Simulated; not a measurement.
**Ta2N: 6 runs along one coordinate**

System: Ta2N (slab, 3 atoms in the cell).
Method: DFT PBE+D3(BJ), scalar-relativistic, plane waves, PAW, PAW set soft_1, no spin polarisation.

The 6 runs differ only in the geometry, by a strain of the cell at fixed fractional positions. Against run 4, the strain is εxx = η and εyy = η.

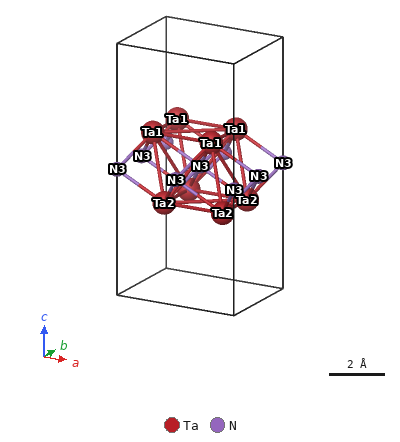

Figure 1. The structure of run 4 (ball-and-stick view of the 2 × 2 repeat of the cell, with the vacuum cut short, seen slightly off an axis; atoms are numbered from 1 in the order of the input).

### Input of run 4
```yaml
crystal:
  lattice:
    - [3.112, 0.0, 0.0]
    - [-1.556, 2.6950710566, 0.0]
    - [0.0, 0.0, 30.0]
  atoms:
    - { symbol: Ta, position: [0.3333333333, 0.6666666667, 0.5386] }
    - { symbol: Ta, position: [0.6666666667, 0.3333333333, 0.4614] }
    - { symbol: "N", position: [0.0, 0.0, 0.5] }
  periodic: [true, true, false]
basis:
  ecutwfc: 420
kpoints:
  mp_grid: { grid: [15, 15, 1] }
hamiltonian:
  xc: pbe
  pseudopotentials: { kind: paw, paw: { folder: soft_1 } }
  dispersion: d3bj
scf:
  occupations: { method: gaussian, width: 0.1 }
output:
  forces: true
  stress: true
  eigenvalues: true
```

Command:
```bash
dft run input.yaml --threads 1 --pin off --max-ram 3072MiB --backend cpu --events-out ev --progress --plain --runs-dir out
```

Lattice vectors (Å) and fractional positions of run 4:
```
   3.112000    0.000000    0.000000
  -1.556000    2.695071    0.000000
   0.000000    0.000000   30.000000
Ta  0.333333  0.666667  0.538600
Ta  0.666667  0.333333  0.461400
N   0.000000  0.000000  0.500000
```

Run 2 differs from it as follows:
```diff
-    - [3.112, 0.0, 0.0]
-    - [-1.556, 2.6950710566, 0.0]
+    - [3.03, 0.0, 0.0]
+    - [-1.515, 2.6240569735, 0.0]
```

### Results, with one run withheld

| run | strain parameter η (%) | free energy per atom, from the lowest run given (meV) |
| --- | --- | --- |
| 1 | −5.2699 | 133.03 |
| 2 | −2.6350 | ? |
| 3 | −1.3175 | 0.00 |
| 4 | 0.0000 | 4.55 |
| 5 | 1.3175 | 29.27 |
| 6 | 2.6350 | 71.81 |

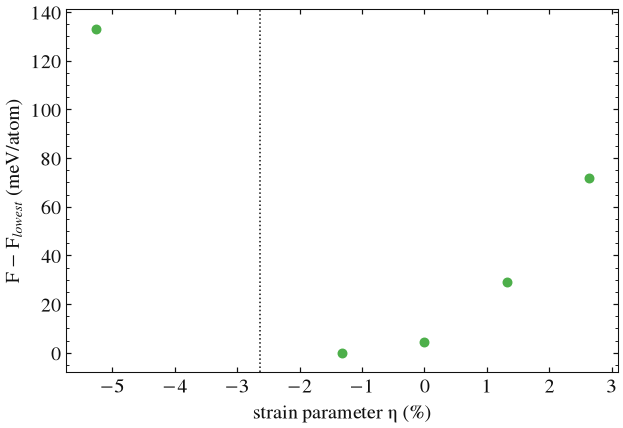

Figure 2. Free energy per atom of the runs given; the dotted line marks run 2.

Fit the runs given and predict run 2.

A cubic polynomial in the coordinate, fitted to the 5 runs given, misses them by at most 0.03 meV per atom. With x = η + 0.5270, it reads F = 0.14863 + 5.1275 x + 6.1224 x² − 0.18254 x³ (meV per atom). At run 2 it gives 18.26 meV per atom, and the run itself gives 18.13. The fit has its minimum at η = −0.9382 %.

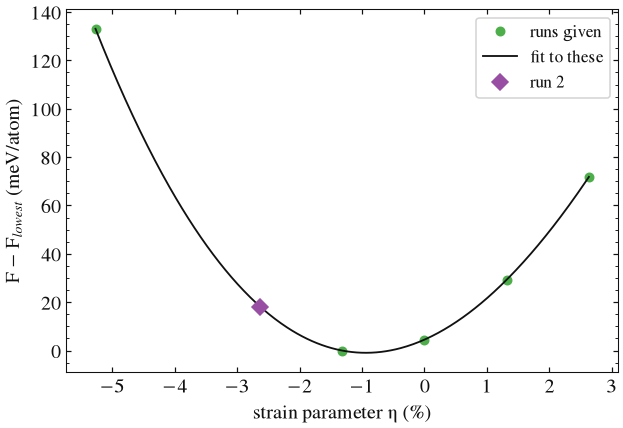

Figure 3. The fit and the withheld run.

### Output, shortened to warnings, some set-up lines, iterations and results (run 2)
```
Basis set: ecut = 420 eV, 4589 PW (Γ), exchange–correlation on 48×48×432 points (8 copies of the dense FFT grid, shifted against one another)
Symmetry: 12 space group operations
k-points: 27 of 225
Initial density: superposition of atomic densities (neutral atoms: chi_scale 0, normalization atom)
[...]
SCF iter   1: F=—  HF=-20253.238203 eV  |F-HF|=—  |Δ(HF+E_count)|=         —  Δρ=5.22e-2  dr2=1.32e1  ethr=3.10e-3  ⟨swp⟩=12.0  Hψ=4393  notcnv=0
SCF iter   2: F=—  HF=-20250.763498 eV  |F-HF|=—  |Δ(HF+E_count)|=    2.47e0  Δρ=1.74e-2  dr2=1.16e0  ethr=3.10e-3  ⟨swp⟩=5.4  Hψ=1958  notcnv=0  defer=2
SCF iter   3: F=—  HF=-20250.633533 eV  |F-HF|=—  |Δ(HF+E_count)|=   1.30e-1  Δρ=4.57e-3  dr2=9.32e-2  ethr=3.10e-3  ⟨swp⟩=3.7  Hψ=1391  notcnv=0  defer=5
SCF iter   4: F=—  HF=-20250.610875 eV  |F-HF|=—  |Δ(HF+E_count)|=   2.27e-2  Δρ=1.32e-3  dr2=4.75e-3  ethr=3.01e-4  ⟨swp⟩=3.7  Hψ=1465  notcnv=0  defer=6
SCF iter   5: F=—  HF=-20250.610912 eV  |F-HF|=—  |Δ(HF+E_count)|=   3.67e-5  Δρ=2.48e-4  dr2=1.74e-4  ethr=1.53e-5  ⟨swp⟩=3.7  Hψ=1123  notcnv=0  defer=6
SCF iter   6: F=—  HF=-20250.611031 eV  |F-HF|=—  |Δ(HF+E_count)|=   1.19e-4  Δρ=9.41e-5  dr2=3.10e-5  ethr=5.62e-7  ⟨swp⟩=3.8  Hψ=1260  notcnv=0  defer=6
SCF iter   7: F=—  HF=-20250.611173 eV  |F-HF|=—  |Δ(HF+E_count)|=   1.42e-4  Δρ=2.03e-5  dr2=1.46e-6  ethr=1.00e-7  ⟨swp⟩=4.0  Hψ=1244  notcnv=0  defer=6
SCF iter   8: F=-20250.611173 eV  HF=-20250.611173 eV  |F-HF|=1.44e-7  |Δ(HF+E_count)|=   5.71e-7  Δρ=4.37e-6  dr2=4.75e-8  ethr=3.23e-10  ⟨swp⟩=13.4  Hψ=4902  notcnv=0
SCF 1 converged in 8 iterations: F = -20250.611173 eV  dr2 = 4.75e-8
SCF converged after 8 iterations
Free energy (F): -20250.611173 eV
Harris-Foulkes:  -20250.611173 eV  (|F-HF|=1.44e-7)
Internal energy: -20250.605107 eV  (E = F + TS)
E sigma→0 (E₀):  -20250.608140 eV
Entropy (-TS):   -0.006067 eV (-2.022 meV/atom)
Fermi energy:    -4.881717 eV
--- Per-component energies (eV) ---
  E_band       = -935.495747
  E_kinetic    = 918.972405
  E_local      = -68576.822434  (includes V_loc(G=0)·N_el)
  E_nonlocal   = 13.510284
  E_hartree    = 33739.106016
  E_xc         = -701.822672
  E_vxc        = -542.471709  (∫ρ·V_xc dr)
  E_paw        = -16737.887395  (= ΣΔE_a)
  E_vpaw       = -226.870804  (= ΣTr[D̂ρ^β])
  E_aug_tail   = 0.001057  (compensation charges beyond the density's cutoff)
  E_ewald      = 31095.225774
  E_disp       = -0.888141  (pairwise vdW)
  E_smearing   = -0.006067  (= −TS)
  E_closure    = -0.000000  (closes the sum)
  Σ components = -20250.611173   (vs F -20250.611173, Δ=0.00e0)
--- Forces (eV/Å), atoms counted from 1 ---
  atom   1  Ta     0.00000000     0.00000000     0.97662895
  atom   2  Ta    -0.00000000    -0.00000000    -0.97662895
  atom   3  N      0.00000000    -0.00000000     0.00000000
  max |Σ_I F_I| component: 1.11e-16 eV/Å
--- 2D stress c σ (N/m, compression-positive) ---
        6.774805      -0.000000       0.000000
       -0.000000       6.774805       0.000000
        0.000000       0.000000       0.000000
  P = ½ c Tr σ = 6.7748 N/m
```

Notes: Spin–orbit coupling is left out, which matters for Ta. The cell holds an odd number of electrons but the run has no spin polarisation, so it comes out as a metal.

Time and hardware: 6 timed runs behind this (PBE+D3(BJ) single point; inputs of 3 atoms) needed 7 to 8 s of wall time each (median 7.7 s), on one thread of Arm Neoverse V2. The hosts were shared with other jobs. The program was a development build.
